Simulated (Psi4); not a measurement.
# UPBE/cc-pVDZ run of CH4FSi (SMILES [CH2][SiH2]F)

Aim: the vertical ionisation energy of CH4FSi at UPBE/cc-pVDZ, from 2 runs. 

The results are computed with Psi4 1.11.

## (1) Starting point

CH4FSi has 7 atoms, charge 0, and is taken as a doublet. As SMILES, `[CH2][SiH2]F`. Geometry: relaxed at PBE0-D4/def2-TZVP. This is one conformer, not always the lowest.

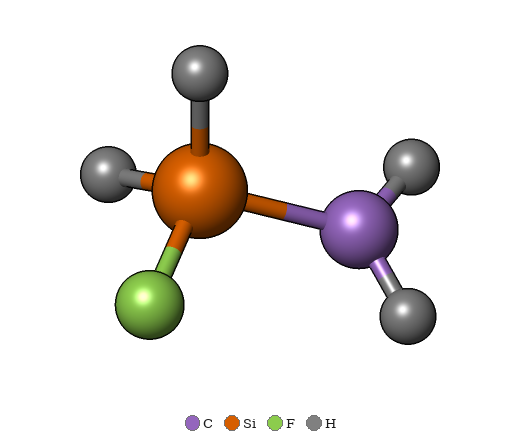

Viewed from a chosen angle; carbon purple, silicon orange, fluorine green, hydrogen grey.

## (2) The energy at UPBE/cc-pVDZ

job.inp reads:

```
memory 1600 mb

molecule m {
  0 2
  C     -1.64765221     0.53120201    -1.16369335
  Si     1.11229280    -0.29725392     0.74171750
  F      1.23323527    -3.30607586     1.04029423
  H     -2.90261933    -0.88061237    -1.96248058
  H     -2.14672888     2.47686403    -1.58340152
  H      0.96357135     0.81371607     3.31703627
  H      3.50355224     0.53384763    -0.47564407
  units au
  symmetry c1
}

set basis cc-pVDZ
set reference uks
set puream true
set scf_type pk
set dft_radial_points 99
set dft_spherical_points 590
set maxiter 100

e = energy('pbe')
```

Started as:

```
$ psi4 job.inp job.out -n 1
```

job.out, shortened:

```text
[...]
  Running in c1 symmetry.
[...]
  Nuclear repulsion =  107.849747826140572
[...]
  Multiplicity = 2
[...]
  Nalpha       = 17
  Nbeta        = 16
[...]
    Number of basis functions: 66
[...]
   @UKS iter   1:  -429.29206844209835   -2.47506e-01   9.92378e-03 ADIIS/DIIS
[...]
   @UKS iter   9:  -429.51967979731921   -1.74312e-08   7.46853e-07 DIIS
[...]
   @S^2 Observed:                7.532266209E-01
[...]
    Orbital Energies [Eh]
    ---------------------
    Alpha Occupied:
       1A    -65.461899     2A    -24.253002     3A     -9.917329
       4A     -5.091766     5A     -3.506323     6A     -3.501324
       7A     -3.501278     8A     -1.074341     9A     -0.632545
      10A     -0.485668    11A     -0.401332    12A     -0.378506
      13A     -0.376412    14A     -0.364199    15A     -0.301507
      16A     -0.297591    17A     -0.208832
    Alpha Virtual:
      18A     -0.006573    19A      0.039596    20A      0.061113
      21A      0.094880    22A      0.096577    23A      0.107949
      24A      0.240263    25A      0.276615    26A      0.293489
[...]
  @UKS Final Energy:  -429.51967979731921
   => Energetics <=
    Nuclear Repulsion Energy =            107.8497478261405718
    One-Electron Energy =                -808.4947727546070837
    Two-Electron Energy =                 309.1295899793803983
    DFT Exchange-Correlation Energy =     -38.0042448482331281
    Empirical Dispersion Energy =           0.0000000000000000
    VV10 Nonlocal Energy =                  0.0000000000000000
    Total Energy =                       -429.5196797973192133
  UHF NO Occupations:
  HONO-2 :   15  A 1.9997935
  HONO-1 :   16  A 1.9989182
[...]
 Multipole Moments:
 ------------------------------------------------------------------------------------
     Multipole            Electronic (a.u.)      Nuclear  (a.u.)        Total (a.u.)
 ------------------------------------------------------------------------------------
 L = 1.  Multiply by 2.5417464519 to convert [e a0] to [Debye]
 Dipole X            :          1.4556608           -1.7037847           -0.2481239
 Dipole Y            :         -4.0572924            4.5750282            0.5177358
 Dipole Z            :          1.2695381           -1.4740758           -0.2045378
 Magnitude           :                                                    0.6094682
[...]
```

Run time: 9.9 s. Hardware: 1 thread of AMD EPYC 9B45 (Zen 5), shared host; peak memory 1 GiB.

## (3) The singlet cation

input.dat reads:

```
memory 1600 mb

molecule geom {
  1 1
  C     -1.64765221     0.53120201    -1.16369335
  Si     1.11229280    -0.29725392     0.74171750
  F      1.23323527    -3.30607586     1.04029423
  H     -2.90261933    -0.88061237    -1.96248058
  H     -2.14672888     2.47686403    -1.58340152
  H      0.96357135     0.81371607     3.31703627
  H      3.50355224     0.53384763    -0.47564407
  units au
  symmetry c1
}

set basis cc-pVDZ
set reference rks
set puream true
set scf_type pk
set dft_radial_points 99
set dft_spherical_points 590

e_tot = energy("pbe")
print_variables()
```

Started as:

```
$ psi4 -i input.dat -o output.dat -n 1
```

output.dat, shortened:

```text
[...]
  Running in c1 symmetry.
[...]
  Nuclear repulsion =  107.849747826140572
[...]
  Multiplicity = 1
[...]
  Nalpha       = 16
  Nbeta        = 16
[...]
    Number of basis functions: 66
[...]
   @RKS iter   1:  -429.10205378056304   -5.74914e-02   6.27498e-03 DIIS/ADIIS
[...]
   @RKS iter  10:  -429.17574552833594   -8.50741e-09   2.47857e-07 DIIS
[...]
    Orbital Energies [Eh]
    ---------------------
    Doubly Occupied:
       1A    -65.711827     2A    -24.470160     3A    -10.260024
       4A     -5.343839     5A     -3.757124     6A     -3.754439
       7A     -3.753384     8A     -1.289126     9A     -0.916887
      10A     -0.733048    11A     -0.673830    12A     -0.619263
      13A     -0.601376    14A     -0.600407    15A     -0.543770
      16A     -0.530460
[...]
  @RKS Final Energy:  -429.17574552833594
   => Energetics <=
    Nuclear Repulsion Energy =            107.8497478261405718
    One-Electron Energy =                -800.1539020405837164
    Two-Electron Energy =                 300.7841566834790683
    DFT Exchange-Correlation Energy =     -37.6557479973719111
    Empirical Dispersion Energy =           0.0000000000000000
    VV10 Nonlocal Energy =                  0.0000000000000000
    Total Energy =                       -429.1757455283359377
[...]
 Multipole Moments:
 ------------------------------------------------------------------------------------
     Multipole            Electronic (a.u.)      Nuclear  (a.u.)        Total (a.u.)
 ------------------------------------------------------------------------------------
 L = 1.  Multiply by 2.5417464519 to convert [e a0] to [Debye]
 Dipole X            :          0.7251413           -1.7037847           -0.9786434
 Dipole Y            :         -2.7656515            4.5750282            1.8093767
 Dipole Z            :          0.6833325           -1.4740758           -0.7907433
 Magnitude           :                                                    2.2038289
[...]
```

It took 7.5 s on 1 thread of AMD EPYC 9B45 (Zen 5), shared host; peak memory 1 GiB.

## (4) Outcome

Level: UPBE/cc-pVDZ.

| quantity | value |
| --- | --- |
| doublet CH4FSi: total energy | -429.51968 Eh |
| doublet CH4FSi: dipole moment | 1.55 D |
| doublet CH4FSi: HOMO energy (highest over α and β) | -5.68 eV |
| doublet CH4FSi: LUMO energy (lowest over α and β) | -3.53 eV |
| doublet CH4FSi: ⟨S²⟩ | 0.753 |
| singlet cation: total energy | -429.17575 Eh |
| singlet cation: HOMO energy | -14.43 eV |
| singlet cation: LUMO energy | -12.78 eV |
| singlet cation: HOMO–LUMO gap | 1.66 eV |
| vertical ionisation energy (to the singlet cation) | 9.359 eV |

The vertical ionisation energy comes to 9.36 eV (216 kcal/mol). Only the singlet of the ionised species was computed; a triplet could lie lower.
